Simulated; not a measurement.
## Molecular dynamics of AlNH$_{3}$ClF$_{2}$ (part 1 of 4)

System: AlNH$_{3}$ClF$_{2}$.
Method: RHF/def2-SVP.

It belongs to a series of runs on one base structure; here: dynamics from the highest image of the converged band. Figures and captions count atoms from 1; the log counts them from 0 in places.

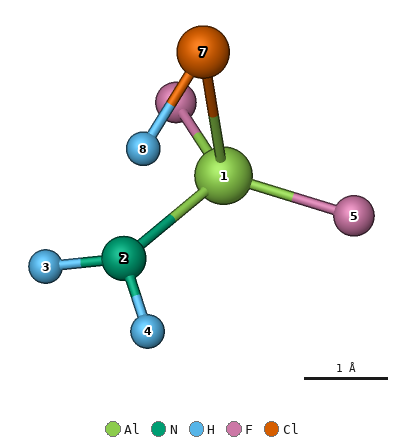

*The starting structure (ball-and-stick view, seen at a tilt; atoms are numbered from 1 in the order of the input). Sticks mark near contacts.*

Bond lengths as drawn: Al–Cl 2.50 Å, Al–F 1.64 Å, Al–N 1.83 Å, Cl–H 1.37 Å and H–N 1.01 Å.

The input:
```yaml
crystal:
  periodic: [false, false, false]
  atoms:
    - { symbol: Al, position_ang: [-0.023, 0.173752, 0.242839] }
    - { symbol: "N", position_ang: [-0.017341, 0.02221, 2.064704] }
    - { symbol: H, position_ang: [-0.790483, -0.423701, 2.529601] }
    - { symbol: H, position_ang: [0.830073, -0.241501, 2.539145] }
    - { symbol: F, position_ang: [1.426161, 0.088298, -0.53056] }
    - { symbol: F, position_ang: [-1.404846, -0.234828, -0.550055] }
    - { symbol: Cl, position_ang: [-0.302501, 2.591645, 0.832749] }
    - { symbol: H, position_ang: [-0.204563, 1.683625, 1.855576] }
basis:
  gaussian: { orbitals: def2-SVP }
hamiltonian:
  xc: hf
md:
  timestep: 0.5
  n_steps: 200
  ensemble: nve
  temperature: 100.0
  initial_velocities: maxwell_boltzmann
  seed: 5241
```

Hardware: 1 thread of Arm Neoverse V2, 24 GiB of memory available, shared host.

Launch command:
```bash
dft run input.yaml --threads 1 --pin off --max-ram 2048MiB --backend cpu --events-out ev --progress --plain --runs-dir out
```

Output:
```
Engine: dft, aarch64-unknown-linux-gnu
Functional definition: HF
  exchange = exact_x
  correlation = 0
932 factors; integrals over basis functions are off by at most 3.4e-4 eV
mean field evaluation 1: about -26017.5464 eV, gradient 4.5e1 eV
mean field evaluation 2: about -26017.5942 eV, gradient 4.5e1 eV
mean field evaluation 4: about -26021.3515 eV, gradient 2.2e0 eV
mean field evaluation 8: about -26021.3807 eV, gradient 1.7e-1 eV
mean field -26021.38080314 eV, -956.2681065898 hartree, gradient 2.5e-5 eV, S^2 0.000000; 0 other end points of the search recorded, 0 dependent functions left out
the calculation of the forces begins
reference -26021.38080314 eV, -956.2681065898 hartree; 29, 29 occupied and 64, 64 virtual orbitals, 932 factors
md step     0: t =     0.00 fs  T =   100.0 K  F+E_penalty+E_count = -26021.38080314 eV  E_kin = 0.077556 eV  conserved = -26021.30324714 eV  (35 SCF iters)
these checks for a lower state are left out or cut short: starts, cluster_reference, orbital_swaps, neighbouring_geometries, increment
932 factors; integrals over basis functions are off by at most 3.5e-4 eV
mean field evaluation 16: about -26021.3803 eV, gradient 1.7e-3 eV
mean field -26021.38025434 eV, -956.2680864219 hartree, gradient 2.4e-5 eV, S^2 0.000000; 0 other end points of the search recorded, 0 dependent functions left out
the calculation of the forces begins
reference -26021.38025434 eV, -956.2680864219 hartree; 29, 29 occupied and 64, 64 virtual orbitals, 932 factors
md step     1: t =     0.50 fs  T =    99.3 K  F+E_penalty+E_count = -26021.38025434 eV  E_kin = 0.077016 eV  conserved = -26021.30323838 eV  (27 SCF iters)
[... from here on the SCF iterations and repeated set-up lines of each step are left out, up to the last step ...]
md step     2: t =     1.00 fs  T =    97.4 K  F+E_penalty+E_count = -26021.37875690 eV  E_kin = 0.075541 eV  conserved = -26021.30321560 eV  (27 SCF iters)
md step     3: t =     1.50 fs  T =    94.7 K  F+E_penalty+E_count = -26021.37666459 eV  E_kin = 0.073476 eV  conserved = -26021.30318865 eV  (27 SCF iters)
md step     4: t =     2.00 fs  T =    91.8 K  F+E_penalty+E_count = -26021.37439515 eV  E_kin = 0.071226 eV  conserved = -26021.30316933 eV  (27 SCF iters)
md step     5: t =     2.50 fs  T =    89.1 K  F+E_penalty+E_count = -26021.37224861 eV  E_kin = 0.069083 eV  conserved = -26021.30316523 eV  (27 SCF iters)
md step     6: t =     3.00 fs  T =    86.5 K  F+E_penalty+E_count = -26021.37029075 eV  E_kin = 0.067115 eV  conserved = -26021.30317573 eV  (27 SCF iters)
md step     7: t =     3.50 fs  T =    84.0 K  F+E_penalty+E_count = -26021.36836209 eV  E_kin = 0.065169 eV  conserved = -26021.30319269 eV  (27 SCF iters)
md step     8: t =     4.00 fs  T =    81.2 K  F+E_penalty+E_count = -26021.36620259 eV  E_kin = 0.062997 eV  conserved = -26021.30320524 eV  (27 SCF iters)
md step     9: t =     4.50 fs  T =    77.9 K  F+E_penalty+E_count = -26021.36361900 eV  E_kin = 0.060413 eV  conserved = -26021.30320568 eV  (27 SCF iters)
md step    10: t =     5.00 fs  T =    74.0 K  F+E_penalty+E_count = -26021.36060450 eV  E_kin = 0.057411 eV  conserved = -26021.30319312 eV  (26 SCF iters)
md step    11: t =     5.50 fs  T =    69.9 K  F+E_penalty+E_count = -26021.35735404 eV  E_kin = 0.054181 eV  conserved = -26021.30317325 eV  (26 SCF iters)
md step    12: t =     6.00 fs  T =    65.8 K  F+E_penalty+E_count = -26021.35417686 eV  E_kin = 0.051022 eV  conserved = -26021.30315517 eV  (26 SCF iters)
md step    13: t =     6.50 fs  T =    62.2 K  F+E_penalty+E_count = -26021.35135531 eV  E_kin = 0.048208 eV  conserved = -26021.30314698 eV  (26 SCF iters)
md step    14: t =     7.00 fs  T =    59.1 K  F+E_penalty+E_count = -26021.34901791 eV  E_kin = 0.045866 eV  conserved = -26021.30315228 eV  (26 SCF iters)
md step    15: t =     7.50 fs  T =    56.6 K  F+E_penalty+E_count = -26021.34708297 eV  E_kin = 0.043914 eV  conserved = -26021.30316856 eV  (26 SCF iters)
md step    16: t =     8.00 fs  T =    54.3 K  F+E_penalty+E_count = -26021.34529778 eV  E_kin = 0.042110 eV  conserved = -26021.30318814 eV  (26 SCF iters)
md step    17: t =     8.50 fs  T =    51.8 K  F+E_penalty+E_count = -26021.34335935 eV  E_kin = 0.040158 eV  conserved = -26021.30320117 eV  (26 SCF iters)
md step    18: t =     9.00 fs  T =    48.8 K  F+E_penalty+E_count = -26021.34106790 eV  E_kin = 0.037868 eV  conserved = -26021.30320001 eV  (26 SCF iters)
md step    19: t =     9.50 fs  T =    45.5 K  F+E_penalty+E_count = -26021.33844481 eV  E_kin = 0.035262 eV  conserved = -26021.30318315 eV  (26 SCF iters)
md step    20: t =    10.00 fs  T =    42.0 K  F+E_penalty+E_count = -26021.33575459 eV  E_kin = 0.032598 eV  conserved = -26021.30315665 eV  (26 SCF iters)
md step    21: t =    10.50 fs  T =    39.0 K  F+E_penalty+E_count = -26021.33340982 eV  E_kin = 0.030278 eV  conserved = -26021.30313181 eV  (26 SCF iters)
md step    22: t =    11.00 fs  T =    37.0 K  F+E_penalty+E_count = -26021.33179612 eV  E_kin = 0.028676 eV  conserved = -26021.30311970 eV  (27 SCF iters)
md step    23: t =    11.50 fs  T =    36.1 K  F+E_penalty+E_count = -26021.33110182 eV  E_kin = 0.027976 eV  conserved = -26021.30312534 eV  (27 SCF iters)
md step    24: t =    12.00 fs  T =    36.2 K  F+E_penalty+E_count = -26021.33124078 eV  E_kin = 0.028096 eV  conserved = -26021.30314512 eV  (26 SCF iters)
md step    25: t =    12.50 fs  T =    37.1 K  F+E_penalty+E_count = -26021.33190795 eV  E_kin = 0.028739 eV  conserved = -26021.30316882 eV  (26 SCF iters)
md step    26: t =    13.00 fs  T =    38.1 K  F+E_penalty+E_count = -26021.33273527 eV  E_kin = 0.029550 eV  conserved = -26021.30318545 eV  (37 SCF iters)
md step    27: t =    13.50 fs  T =    39.0 K  F+E_penalty+E_count = -26021.33346216 eV  E_kin = 0.030274 eV  conserved = -26021.30318859 eV  (26 SCF iters)
md step    28: t =    14.00 fs  T =    39.8 K  F+E_penalty+E_count = -26021.33403622 eV  E_kin = 0.030857 eV  conserved = -26021.30317903 eV  (26 SCF iters)
md step    29: t =    14.50 fs  T =    40.5 K  F+E_penalty+E_count = -26021.33460270 eV  E_kin = 0.031439 eV  conserved = -26021.30316359 eV  (26 SCF iters)
md step    30: t =    15.00 fs  T =    41.6 K  F+E_penalty+E_count = -26021.33539944 eV  E_kin = 0.032248 eV  conserved = -26021.30315143 eV  (26 SCF iters)
md step    31: t =    15.50 fs  T =    43.1 K  F+E_penalty+E_count = -26021.33661418 eV  E_kin = 0.033464 eV  conserved = -26021.30314982 eV  (26 SCF iters)
md step    32: t =    16.00 fs  T =    45.3 K  F+E_penalty+E_count = -26021.33827109 eV  E_kin = 0.035110 eV  conserved = -26021.30316096 eV  (26 SCF iters)
md step    33: t =    16.50 fs  T =    47.7 K  F+E_penalty+E_count = -26021.34019608 eV  E_kin = 0.037015 eV  conserved = -26021.30318104 eV  (26 SCF iters)
md step    34: t =    17.00 fs  T =    50.1 K  F+E_penalty+E_count = -26021.34207655 eV  E_kin = 0.038875 eV  conserved = -26021.30320176 eV  (26 SCF iters)
md step    35: t =    17.50 fs  T =    52.1 K  F+E_penalty+E_count = -26021.34359202 eV  E_kin = 0.040379 eV  conserved = -26021.30321337 eV  (27 SCF iters)
md step    36: t =    18.00 fs  T =    53.3 K  F+E_penalty+E_count = -26021.34456238 eV  E_kin = 0.041352 eV  conserved = -26021.30321003 eV  (26 SCF iters)
md step    37: t =    18.50 fs  T =    54.0 K  F+E_penalty+E_count = -26021.34504206 eV  E_kin = 0.041850 eV  conserved = -26021.30319208 eV  (26 SCF iters)
md step    38: t =    19.00 fs  T =    54.3 K  F+E_penalty+E_count = -26021.34531177 eV  E_kin = 0.042145 eV  conserved = -26021.30316715 eV  (26 SCF iters)
md step    39: t =    19.50 fs  T =    54.9 K  F+E_penalty+E_count = -26021.34575914 eV  E_kin = 0.042612 eV  conserved = -26021.30314676 eV  (26 SCF iters)
md step    40: t =    20.00 fs  T =    56.2 K  F+E_penalty+E_count = -26021.34670089 eV  E_kin = 0.043560 eV  conserved = -26021.30314045 eV  (27 SCF iters)
md step    41: t =    20.50 fs  T =    58.1 K  F+E_penalty+E_count = -26021.34823606 eV  E_kin = 0.045085 eV  conserved = -26021.30315061 eV  (28 SCF iters)
md step    42: t =    21.00 fs  T =    60.6 K  F+E_penalty+E_count = -26021.35020876 eV  E_kin = 0.047038 eV  conserved = -26021.30317119 eV  (27 SCF iters)
md step    43: t =    21.50 fs  T =    63.3 K  F+E_penalty+E_count = -26021.35230074 eV  E_kin = 0.049110 eV  conserved = -26021.30319098 eV  (27 SCF iters)
md step    44: t =    22.00 fs  T =    65.8 K  F+E_penalty+E_count = -26021.35420309 eV  E_kin = 0.051004 eV  conserved = -26021.30319944 eV  (26 SCF iters)
md step    45: t =    22.50 fs  T =    67.8 K  F+E_penalty+E_count = -26021.35577857 eV  E_kin = 0.052587 eV  conserved = -26021.30319181 eV  (26 SCF iters)
md step    46: t =    23.00 fs  T =    69.6 K  F+E_penalty+E_count = -26021.35713731 eV  E_kin = 0.053967 eV  conserved = -26021.30317044 eV  (27 SCF iters)
md step    47: t =    23.50 fs  T =    71.5 K  F+E_penalty+E_count = -26021.35860109 eV  E_kin = 0.055458 eV  conserved = -26021.30314288 eV  (26 SCF iters)
md step    48: t =    24.00 fs  T =    74.1 K  F+E_penalty+E_count = -26021.36058487 eV  E_kin = 0.057467 eV  conserved = -26021.30311821 eV  (27 SCF iters)
md step    49: t =    24.50 fs  T =    77.8 K  F+E_penalty+E_count = -26021.36345714 eV  E_kin = 0.060355 eV  conserved = -26021.30310227 eV  (27 SCF iters)
md step    50: t =    25.00 fs  T =    83.0 K  F+E_penalty+E_count = -26021.36744661 eV  E_kin = 0.064351 eV  conserved = -26021.30309540 eV  (27 SCF iters)
md step    51: t =    25.50 fs  T =    89.7 K  F+E_penalty+E_count = -26021.37263813 eV  E_kin = 0.069547 eV  conserved = -26021.30309141 eV  (27 SCF iters)
md step    52: t =    26.00 fs  T =    98.0 K  F+E_penalty+E_count = -26021.37906893 eV  E_kin = 0.075990 eV  conserved = -26021.30307935 eV  (27 SCF iters)
md step    53: t =    26.50 fs  T =   108.1 K  F+E_penalty+E_count = -26021.38689783 eV  E_kin = 0.083850 eV  conserved = -26021.30304752 eV  (27 SCF iters)
md step    54: t =    27.00 fs  T =   120.7 K  F+E_penalty+E_count = -26021.39659086 eV  E_kin = 0.093605 eV  conserved = -26021.30298632 eV  (36 SCF iters)
md step    55: t =    27.50 fs  T =   136.9 K  F+E_penalty+E_count = -26021.40906689 eV  E_kin = 0.106175 eV  conserved = -26021.30289155 eV  (34 SCF iters)
md step    56: t =    28.00 fs  T =   158.6 K  F+E_penalty+E_count = -26021.42576468 eV  E_kin = 0.123002 eV  conserved = -26021.30276289 eV  (33 SCF iters)
md step    57: t =    28.50 fs  T =   188.3 K  F+E_penalty+E_count = -26021.44865078 eV  E_kin = 0.146051 eV  conserved = -26021.30259939 eV  (34 SCF iters)
md step    58: t =    29.00 fs  T =   229.3 K  F+E_penalty+E_count = -26021.48023992 eV  E_kin = 0.177845 eV  conserved = -26021.30239464 eV  (34 SCF iters)
md step    59: t =    29.50 fs  T =   285.7 K  F+E_penalty+E_count = -26021.52371291 eV  E_kin = 0.221578 eV  conserved = -26021.30213457 eV  (32 SCF iters)
md step    60: t =    30.00 fs  T =   362.8 K  F+E_penalty+E_count = -26021.58316154 eV  E_kin = 0.281354 eV  conserved = -26021.30180709 eV  (33 SCF iters)
md step    61: t =    30.50 fs  T =   467.3 K  F+E_penalty+E_count = -26021.66382454 eV  E_kin = 0.362391 eV  conserved = -26021.30143354 eV  (33 SCF iters)
md step    62: t =    31.00 fs  T =   607.0 K  F+E_penalty+E_count = -26021.77187539 eV  E_kin = 0.470744 eV  conserved = -26021.30113115 eV  (33 SCF iters)
md step    63: t =    31.50 fs  T =   788.6 K  F+E_penalty+E_count = -26021.91283838 eV  E_kin = 0.611610 eV  conserved = -26021.30122824 eV  (33 SCF iters)
md step    64: t =    32.00 fs  T =  1011.6 K  F+E_penalty+E_count = -26022.08700148 eV  E_kin = 0.784572 eV  conserved = -26021.30242958 eV  (32 SCF iters)
md step    65: t =    32.50 fs  T =  1255.6 K  F+E_penalty+E_count = -26022.27969654 eV  E_kin = 0.973811 eV  conserved = -26021.30588579 eV  (32 SCF iters)
md step    66: t =    33.00 fs  T =  1461.7 K  F+E_penalty+E_count = -26022.44624043 eV  E_kin = 1.133606 eV  conserved = -26021.31263408 eV  (32 SCF iters)
md step    67: t =    33.50 fs  T =  1522.3 K  F+E_penalty+E_count = -26022.50176312 eV  E_kin = 1.180607 eV  conserved = -26021.32115653 eV  (31 SCF iters)
md step    68: t =    34.00 fs  T =  1328.3 K  F+E_penalty+E_count = -26022.35311361 eV  E_kin = 1.030184 eV  conserved = -26021.32292986 eV  (32 SCF iters)
md step    69: t =    34.50 fs  T =   927.0 K  F+E_penalty+E_count = -26022.02530549 eV  E_kin = 0.718938 eV  conserved = -26021.30636701 eV  (31 SCF iters)
md step    70: t =    35.00 fs  T =   651.6 K  F+E_penalty+E_count = -26021.79062229 eV  E_kin = 0.505319 eV  conserved = -26021.28530294 eV  (31 SCF iters)
md step    71: t =    35.50 fs  T =   832.5 K  F+E_penalty+E_count = -26021.94005747 eV  E_kin = 0.645686 eV  conserved = -26021.29437172 eV  (32 SCF iters)
md step    72: t =    36.00 fs  T =  1330.3 K  F+E_penalty+E_count = -26022.35032397 eV  E_kin = 1.031753 eV  conserved = -26021.31857131 eV  (32 SCF iters)
md step    73: t =    36.50 fs  T =  1728.5 K  F+E_penalty+E_count = -26022.66671175 eV  E_kin = 1.340548 eV  conserved = -26021.32616345 eV  (32 SCF iters)
md step    74: t =    37.00 fs  T =  1822.4 K  F+E_penalty+E_count = -26022.73329357 eV  E_kin = 1.413405 eV  conserved = -26021.31988845 eV  (32 SCF iters)
md step    75: t =    37.50 fs  T =  1667.1 K  F+E_penalty+E_count = -26022.60452558 eV  E_kin = 1.292944 eV  conserved = -26021.31158183 eV  (31 SCF iters)
md step    76: t =    38.00 fs  T =  1394.2 K  F+E_penalty+E_count = -26022.38714569 eV  E_kin = 1.081299 eV  conserved = -26021.30584649 eV  (32 SCF iters)
md step    77: t =    38.50 fs  T =  1108.4 K  F+E_penalty+E_count = -26022.16228624 eV  E_kin = 0.859603 eV  conserved = -26021.30268361 eV  (35 SCF iters)
md step    78: t =    39.00 fs  T =   871.7 K  F+E_penalty+E_count = -26021.97716161 eV  E_kin = 0.676070 eV  conserved = -26021.30109203 eV  (32 SCF iters)
md step    79: t =    39.50 fs  T =   717.2 K  F+E_penalty+E_count = -26021.85653296 eV  E_kin = 0.556245 eV  conserved = -26021.30028814 eV  (33 SCF iters)
md step    80: t =    40.00 fs  T =   662.1 K  F+E_penalty+E_count = -26021.81333060 eV  E_kin = 0.513473 eV  conserved = -26021.29985782 eV  (33 SCF iters)
md step    81: t =    40.50 fs  T =   715.5 K  F+E_penalty+E_count = -26021.85456840 eV  E_kin = 0.554896 eV  conserved = -26021.29967249 eV  (33 SCF iters)
md step    82: t =    41.00 fs  T =   881.1 K  F+E_penalty+E_count = -26021.98319122 eV  E_kin = 0.683370 eV  conserved = -26021.29982155 eV  (33 SCF iters)
md step    83: t =    41.50 fs  T =  1155.4 K  F+E_penalty+E_count = -26022.19668695 eV  E_kin = 0.896065 eV  conserved = -26021.30062191 eV  (32 SCF iters)
md step    84: t =    42.00 fs  T =  1521.0 K  F+E_penalty+E_count = -26022.48236231 eV  E_kin = 1.179648 eV  conserved = -26021.30271433 eV  (32 SCF iters)
md step    85: t =    42.50 fs  T =  1935.3 K  F+E_penalty+E_count = -26022.80813467 eV  E_kin = 1.500941 eV  conserved = -26021.30719374 eV  (32 SCF iters)
md step    86: t =    43.00 fs  T =  2311.3 K  F+E_penalty+E_count = -26023.10790483 eV  E_kin = 1.792514 eV  conserved = -26021.31539054 eV  (32 SCF iters)
md step    87: t =    43.50 fs  T =  2502.3 K  F+E_penalty+E_count = -26023.26754019 eV  E_kin = 1.940653 eV  conserved = -26021.32688725 eV  (31 SCF iters)
md step    88: t =    44.00 fs  T =  2336.5 K  F+E_penalty+E_count = -26023.14558513 eV  E_kin = 1.812065 eV  conserved = -26021.33352027 eV  (31 SCF iters)
md step    89: t =    44.50 fs  T =  1796.3 K  F+E_penalty+E_count = -26022.70997474 eV  E_kin = 1.393112 eV  conserved = -26021.31686278 eV  (32 SCF iters)
md step    90: t =    45.00 fs  T =  1275.0 K  F+E_penalty+E_count = -26022.27138586 eV  E_kin = 0.988844 eV  conserved = -26021.28254225 eV  (32 SCF iters)
md step    91: t =    45.50 fs  T =  1334.3 K  F+E_penalty+E_count = -26022.32041553 eV  E_kin = 1.034800 eV  conserved = -26021.28561553 eV  (33 SCF iters)
md step    92: t =    46.00 fs  T =  1928.2 K  F+E_penalty+E_count = -26022.81568592 eV  E_kin = 1.495421 eV  conserved = -26021.32026507 eV  (31 SCF iters)
md step    93: t =    46.50 fs  T =  2476.1 K  F+E_penalty+E_count = -26023.25382620 eV  E_kin = 1.920387 eV  conserved = -26021.33343888 eV  (32 SCF iters)
md step    94: t =    47.00 fs  T =  2637.5 K  F+E_penalty+E_count = -26023.37092550 eV  E_kin = 2.045564 eV  conserved = -26021.32536157 eV  (32 SCF iters)
md step    95: t =    47.50 fs  T =  2464.5 K  F+E_penalty+E_count = -26023.22543530 eV  E_kin = 1.911354 eV  conserved = -26021.31408090 eV  (31 SCF iters)
md step    96: t =    48.00 fs  T =  2132.2 K  F+E_penalty+E_count = -26022.96015164 eV  E_kin = 1.653648 eV  conserved = -26021.30650369 eV  (32 SCF iters)
md step    97: t =    48.50 fs  T =  1779.2 K  F+E_penalty+E_count = -26022.68242306 eV  E_kin = 1.379883 eV  conserved = -26021.30253980 eV  (32 SCF iters)
md step    98: t =    49.00 fs  T =  1484.2 K  F+E_penalty+E_count = -26022.45183936 eV  E_kin = 1.151111 eV  conserved = -26021.30072846 eV  (33 SCF iters)
md step    99: t =    49.50 fs  T =  1285.5 K  F+E_penalty+E_count = -26022.29695880 eV  E_kin = 0.997014 eV  conserved = -26021.29994480 eV  (35 SCF iters)
md step   100: t =    50.00 fs  T =  1200.5 K  F+E_penalty+E_count = -26022.23065259 eV  E_kin = 0.931049 eV  conserved = -26021.29960398 eV  (34 SCF iters)
md step   101: t =    50.50 fs  T =  1236.5 K  F+E_penalty+E_count = -26022.25853922 eV  E_kin = 0.958988 eV  conserved = -26021.29955170 eV  (34 SCF iters)
md step   102: t =    51.00 fs  T =  1394.2 K  F+E_penalty+E_count = -26022.38126718 eV  E_kin = 1.081293 eV  conserved = -26021.29997377 eV  (34 SCF iters)
md step   103: t =    51.50 fs  T =  1663.8 K  F+E_penalty+E_count = -26022.59174246 eV  E_kin = 1.290339 eV  conserved = -26021.30140317 eV  (32 SCF iters)
md step   104: t =    52.00 fs  T =  2014.7 K  F+E_penalty+E_count = -26022.86733480 eV  E_kin = 1.562525 eV  conserved = -26021.30480959 eV  (32 SCF iters)
md step   105: t =    52.50 fs  T =  2378.7 K  F+E_penalty+E_count = -26023.15637600 eV  E_kin = 1.844811 eV  conserved = -26021.31156550 eV  (32 SCF iters)
md step   106: t =    53.00 fs  T =  2629.1 K  F+E_penalty+E_count = -26023.36141939 eV  E_kin = 2.039061 eV  conserved = -26021.32235828 eV  (32 SCF iters)
md step   107: t =    53.50 fs  T =  2587.7 K  F+E_penalty+E_count = -26023.33971975 eV  E_kin = 2.006939 eV  conserved = -26021.33278032 eV  (32 SCF iters)
```

Run time: the run behind this (8 atoms in its input) took 4.3 min on one thread of Arm Neoverse V2. The machine was shared, so the time is rough. The program was a development build.
